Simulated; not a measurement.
# Geometry relaxation, with input and output: C2H4OSi (part 2 of 2)

C2H4OSi; RKS PBE0-D4/def2-TZVP.

Geometry of the input (Å):
```
O  -1.2891  0.2971  1.3582
C  -0.6604  0.6619  0.1360
C  0.4990  -0.2470  -0.1270
Si 1.2905  -1.2463  -1.2858
H  -1.9650  0.9747  1.5431
H  -1.3688  0.6211  -0.7291
H  1.1691  -0.3534  0.7731
H  -0.2812  1.7166  0.1785
```

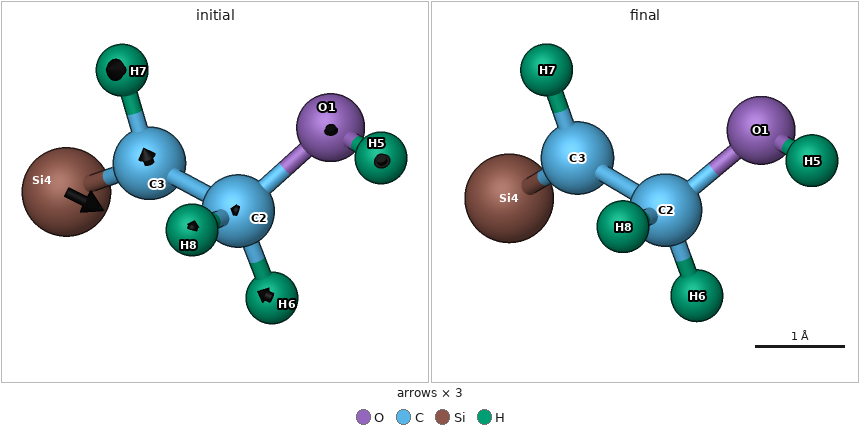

**Figure 1.** Before (left) and after (right) the relaxation, at one scale (ball-and-stick view, seen at a tilt). The black arrows give the displacements, magnified 3 times. After 11 geometry steps the energy has fallen by 4.12 kJ/mol. The largest force component goes from 0.61 to 0.0014 eV/Å. Si4 moves most after the best rigid fit: 0.16 Å. Largest moves by element: Si 0.16 Å, H 0.11 Å, C 0.07 Å, O 0.04 Å. Distances before and after: C3–H7 1.127 → 1.102 Å, C2–H6 1.119 → 1.099 Å, C3–Si4 1.723 → 1.705 Å, O1–H5 0.975 → 0.961 Å. Among the angles that change: C2–C3–Si4 145.7° → 137.0°, Si4–C3–H7 102.1° → 109.8°. (Atoms are counted from 1 in the order of the input.)

```
955 factors; their error is unknown
mean field -12054.72189030 eV, -443.0028584845 hartree, gradient 1.1e-5 eV, S^2 0.000000; 1 other end points of the search recorded, 0 dependent functions left out
the calculation of the forces begins
reference -12054.72191885 eV, -443.0028595339 hartree; 19, 19 occupied and 135, 135 virtual orbitals, 955 factors
Total energy: -12054.85040338 eV, -443.0075812530 hartree
Atom 0 at    -1.303946     0.281175     1.322030 Å, force    -0.000579     0.000899     0.000515 eV/Å
Atom 1 at    -0.629131     0.658831     0.132476 Å, force     0.001447    -0.001162    -0.001345 eV/Å
Atom 2 at     0.541033    -0.239186    -0.072149 Å, force     0.000678    -0.000360    -0.000563 eV/Å
Atom 3 at     1.129113    -1.258228    -1.305712 Å, force    -0.000544     0.000874     0.000953 eV/Å
Atom 4 at    -1.984211     0.936452     1.498949 Å, force    -0.000706    -0.000708     0.000168 eV/Å
Atom 5 at    -1.307063     0.610077    -0.730675 Å, force    -0.000589     0.000600     0.000755 eV/Å
Atom 6 at     1.225845    -0.263170     0.790635 Å, force    -0.000028    -0.000111    -0.000170 eV/Å
Atom 7 at    -0.277500     1.698745     0.211445 Å, force     0.000321    -0.000032    -0.000313 eV/Å
Dipole moment:    -0.087822     0.272408    -0.162609 e Å
```

**Trajectory as extended XYZ (Å, eV, eV/Å), 12 frames, from step=1 to step=12**
```
8
Properties=species:S:1:pos:R:3:forces:R:3 step=1 energy=-12054.80765
O    -1.2891    0.2971    1.3582   -0.3643   0.6132  -0.2085
C    -0.6604    0.6619    0.1360    0.1561   0.2811  -0.5503
C     0.4990   -0.2470   -0.1270    0.3602  -0.3301   0.0670
Si    1.2905   -1.2463   -1.2858   -0.3972   0.4840   0.5264
H    -1.9650    0.9747    1.5431    0.4502  -0.4993  -0.0732
H    -1.3688    0.6211   -0.7291    0.3020  -0.0295   0.5613
H     1.1691   -0.3534    0.7731   -0.2699   0.0447  -0.4111
H    -0.2812    1.7166    0.1785   -0.2370  -0.5640   0.0884
8
Properties=species:S:1:pos:R:3:forces:R:3 step=2 energy=-12054.84255
O    -1.2876    0.2991    1.3446   -0.1447   0.1902  -0.0219
C    -0.6541    0.6638    0.1300    0.0768   0.0715  -0.2235
C     0.4950   -0.2492   -0.1205    0.2018  -0.1260  -0.0474
Si    1.2744   -1.2400   -1.2739   -0.1921   0.2093   0.2327
H    -1.9572    0.9675    1.5325    0.1131  -0.1535   0.0094
H    -1.3622    0.6203   -0.7168    0.1168  -0.0085   0.1701
H     1.1688   -0.3425    0.7638   -0.1026   0.0127  -0.1358
H    -0.2830    1.7058    0.1872   -0.0690  -0.1958   0.0166
8
Properties=species:S:1:pos:R:3:forces:R:3 step=3 energy=-12054.84778
O    -1.2864    0.3006    1.3397   -0.0005  -0.0146   0.0064
C    -0.6493    0.6652    0.1269    0.0176   0.0073  -0.0307
C     0.4996   -0.2419   -0.1196    0.0000  -0.0316   0.0319
Si    1.2584   -1.2370   -1.2664   -0.0029  -0.0059  -0.0231
H    -1.9575    0.9605    1.5313   -0.0124   0.0047   0.0118
H    -1.3531    0.6169   -0.7138   -0.0123   0.0013  -0.0137
H     1.1669   -0.3412    0.7611    0.0100   0.0169   0.0095
H    -0.2845    1.7015    0.1877    0.0005   0.0220   0.0081
8
Properties=species:S:1:pos:R:3:forces:R:3 step=4 energy=-12054.84807
O    -1.2898    0.2987    1.3378   -0.0048  -0.0080   0.0080
C    -0.6488    0.6650    0.1270   -0.0014  -0.0093  -0.0156
C     0.4976   -0.2463   -0.1170    0.0283   0.0178   0.0227
Si    1.2541   -1.2404   -1.2663   -0.0080  -0.0158  -0.0212
H    -1.9599    0.9592    1.5309   -0.0081   0.0049   0.0054
H    -1.3512    0.6198   -0.7154   -0.0048   0.0020  -0.0069
H     1.1742   -0.3320    0.7583   -0.0043   0.0040   0.0052
H    -0.2821    1.7007    0.1916    0.0031   0.0044   0.0024
8
Properties=species:S:1:pos:R:3:forces:R:3 step=5 energy=-12054.84830
O    -1.2927    0.2985    1.3375    0.0109  -0.0221   0.0012
C    -0.6475    0.6639    0.1285   -0.0058   0.0042  -0.0168
C     0.5004   -0.2457   -0.1139    0.0182   0.0152   0.0431
Si    1.2448   -1.2411   -1.2694    0.0056  -0.0308  -0.0376
H    -1.9636    0.9588    1.5280   -0.0105   0.0106   0.0033
H    -1.3469    0.6177   -0.7164   -0.0103   0.0099  -0.0024
H     1.1803   -0.3270    0.7585   -0.0039   0.0056   0.0095
H    -0.2806    1.6995    0.1942   -0.0042   0.0074  -0.0004
8
Properties=species:S:1:pos:R:3:forces:R:3 step=6 energy=-12054.84908
O    -1.2991    0.2940    1.3337    0.0237  -0.0252  -0.0098
C    -0.6429    0.6629    0.1308   -0.0147   0.0221  -0.0013
C     0.5105   -0.2432   -0.1032    0.0278  -0.0100   0.0413
Si    1.2133   -1.2501   -1.2774    0.0055  -0.0239  -0.0312
H    -1.9734    0.9525    1.5192   -0.0043   0.0099  -0.0025
H    -1.3354    0.6173   -0.7204   -0.0029   0.0115   0.0072
H     1.1999   -0.3078    0.7617   -0.0239   0.0141   0.0012
H    -0.2787    1.6992    0.2026   -0.0112   0.0014  -0.0049
8
Properties=species:S:1:pos:R:3:forces:R:3 step=7 energy=-12054.84984
O    -1.3065    0.2825    1.3251    0.0318  -0.0040  -0.0325
C    -0.6330    0.6624    0.1340   -0.0308   0.0085   0.0077
C     0.5301   -0.2378   -0.0840    0.0852  -0.0818  -0.0229
Si    1.1518   -1.2691   -1.2918   -0.0356   0.0549   0.0550
H    -1.9875    0.9366    1.5029   -0.0005   0.0057  -0.0013
H    -1.3125    0.6181   -0.7280   -0.0105   0.0123   0.0124
H     1.2284   -0.2686    0.7719   -0.0317   0.0070  -0.0150
H    -0.2766    1.7005    0.2168   -0.0080  -0.0026  -0.0033
8
Properties=species:S:1:pos:R:3:forces:R:3 step=8 energy=-12054.85012
O    -1.3041    0.2822    1.3242    0.0169  -0.0043  -0.0180
C    -0.6327    0.6617    0.1322   -0.0225   0.0167   0.0250
C     0.5322   -0.2377   -0.0826    0.0421  -0.0567  -0.0229
Si    1.1505   -1.2665   -1.2929   -0.0185   0.0295   0.0246
H    -1.9848    0.9365    1.5027   -0.0014   0.0036   0.0010
H    -1.3149    0.6183   -0.7276    0.0071  -0.0023   0.0011
H     1.2251   -0.2697    0.7764   -0.0203   0.0101  -0.0048
H    -0.2772    1.7000    0.2147   -0.0033   0.0034  -0.0059
8
Properties=species:S:1:pos:R:3:forces:R:3 step=9 energy=-12054.85033
O    -1.3028    0.2819    1.3230   -0.0053   0.0013   0.0001
C    -0.6312    0.6600    0.1316   -0.0025   0.0070   0.0064
C     0.5363   -0.2391   -0.0781    0.0047  -0.0054   0.0030
Si    1.1424   -1.2605   -1.3000   -0.0022   0.0034   0.0000
H    -1.9820    0.9377    1.5024    0.0037  -0.0044  -0.0007
H    -1.3118    0.6134   -0.7293   -0.0014  -0.0009  -0.0027
H     1.2213   -0.2679    0.7855    0.0012  -0.0007  -0.0006
H    -0.2781    1.6993    0.2118    0.0019  -0.0003  -0.0055
8
Properties=species:S:1:pos:R:3:forces:R:3 step=10 energy=-12054.85036
O    -1.3039    0.2809    1.3219   -0.0021   0.0103   0.0030
C    -0.6299    0.6592    0.1322    0.0050  -0.0076  -0.0020
C     0.5397   -0.2394   -0.0731   -0.0019   0.0015  -0.0057
Si    1.1327   -1.2581   -1.3043    0.0001  -0.0017  -0.0022
H    -1.9833    0.9367    1.5004    0.0009  -0.0026  -0.0003
H    -1.3087    0.6112   -0.7302    0.0020  -0.0027  -0.0026
H     1.2246   -0.2647    0.7898   -0.0007   0.0011   0.0023
H    -0.2771    1.6988    0.2102   -0.0031   0.0017   0.0075
8
Properties=species:S:1:pos:R:3:forces:R:3 step=11 energy=-12054.85037
O    -1.3042    0.2814    1.3218   -0.0012  -0.0059   0.0053
C    -0.6289    0.6584    0.1324    0.0019   0.0044  -0.0007
C     0.5420   -0.2392   -0.0713   -0.0064   0.0012  -0.0001
Si    1.1276   -1.2575   -1.3069   -0.0001   0.0005   0.0007
H    -1.9843    0.9369    1.4988    0.0011  -0.0006  -0.0026
H    -1.3066    0.6092   -0.7309    0.0017   0.0003   0.0004
H     1.2263   -0.2630    0.7917    0.0007   0.0008   0.0008
H    -0.2778    1.6985    0.2115    0.0021  -0.0006  -0.0038
8
Properties=species:S:1:pos:R:3:forces:R:3 step=12 energy=-12054.85037
O    -1.3039    0.2812    1.3220   -0.0006   0.0009   0.0005
C    -0.6291    0.6588    0.1325    0.0014  -0.0012  -0.0013
C     0.5410   -0.2392   -0.0721    0.0007  -0.0004  -0.0006
Si    1.1291   -1.2582   -1.3057   -0.0005   0.0009   0.0010
H    -1.9842    0.9365    1.4989   -0.0007  -0.0007   0.0002
H    -1.3071    0.6101   -0.7307   -0.0006   0.0006   0.0008
H     1.2258   -0.2632    0.7906    0.0000  -0.0001  -0.0002
H    -0.2775    1.6987    0.2114    0.0003   0.0000  -0.0003
```

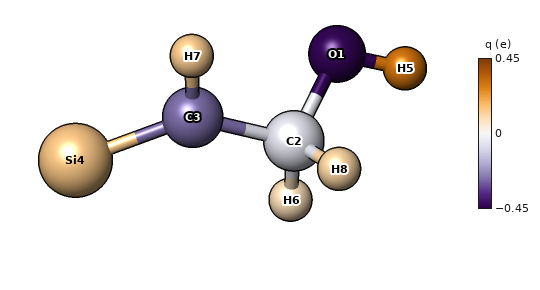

**Figure 2.** Mulliken charges, as the colour of each atom (ball-and-stick view, seen at a tilt; atoms are numbered from 1 in the order of the input). By element: O −0.43, C −0.27 to −0.05, Si +0.14 and H +0.08 to +0.30 e.

The PBE0-D4/def2-TZVP run behind this (8 atoms in its input) took 41 s of wall time on 2 threads of Arm Neoverse V1. The command was `dft run in.yaml --threads 2 --pin off --events-out ev --progress --plain --max-ram 4352MiB`. The host was shared, so the time is rough. The program was a development build.
